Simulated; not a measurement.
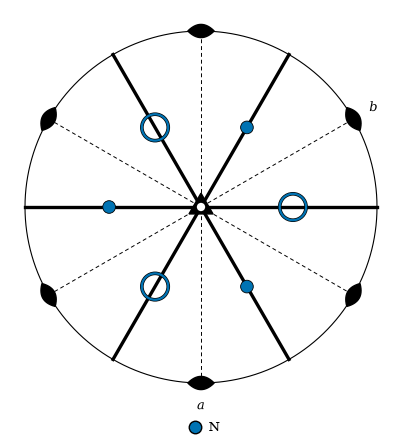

Directions from one thorium atom at (0, 0, 0) to its bonded neighbours, in stereographic projection down c (filled: above the plane of the page or in it, open: below). Crystal: GdThN2, the input geometry of an electronic-structure calculation (not necessarily at equilibrium). Symmetry computed with spglib at a tolerance of 0.002 Å; standard conventional cell.

Neighbours are counted up to 3.33 Å for N; other elements are left out. The symmetry elements of the site are drawn in: heavy lines are mirror planes (a heavy rim: a mirror in the plane of the page); lens, triangle, square and hexagon are 2-, 3-, 4- and 6-fold axes, a lens in an open square is −4, a triangle in an open hexagon −6; thin dashed diameters join the ends of axes that lie in the page; a small open circle marks inversion.

```cif
data_structure
_symmetry_space_group_name_H-M 'P 1'
_symmetry_Int_Tables_number 1
_cell_length_a 3.6978
_cell_length_b 3.6978
_cell_length_c 17.9738
_cell_angle_alpha 90.000
_cell_angle_beta 90.000
_cell_angle_gamma 120.000
_cell_volume 212.85
loop_
_atom_site_label
_atom_site_type_symbol
_atom_site_fract_x
_atom_site_fract_y
_atom_site_fract_z
_atom_site_occupancy
Gd1 Gd 0.33333 0.66667 0.16667 1
N1 N 0.66667 0.33333 0.08274 1
N2 N 0.00000 0.00000 0.25059 1
Th1 Th 0.00000 0.00000 0.00000 1
Gd2 Gd 0.00000 0.00000 0.50000 1
N3 N 0.33333 0.66667 0.41607 1
N4 N 0.66667 0.33333 0.58393 1
Th2 Th 0.66667 0.33333 0.33333 1
Gd3 Gd 0.66667 0.33333 0.83333 1
N5 N 0.00000 0.00000 0.74941 1
N6 N 0.33333 0.66667 0.91726 1
Th3 Th 0.33333 0.66667 0.66667 1
```

> How many neighbours are there, and at what angles?

6: 6 N at 2.60 Å. Angles between bonds: 89° (6×), 91° (6×), 180° (3×).

> What is the site's symmetry in the crystal?

Point group -3m (D3d), order 12: one threefold axis, three twofold axes, three mirror planes, an inversion centre. In R-3m (No. 166, hexagonal axes) this is Wyckoff position 3a.

A run of the PBEsol single point behind this (4 atoms in its input) took 5.2 s of wall time on 4 threads (processor not recorded). Launch command: `dft run input.yaml --threads 4 --pin off --max-ram 4096MiB --backend cpu --events-out ev --progress --plain --runs-dir out`. The program was a development build.
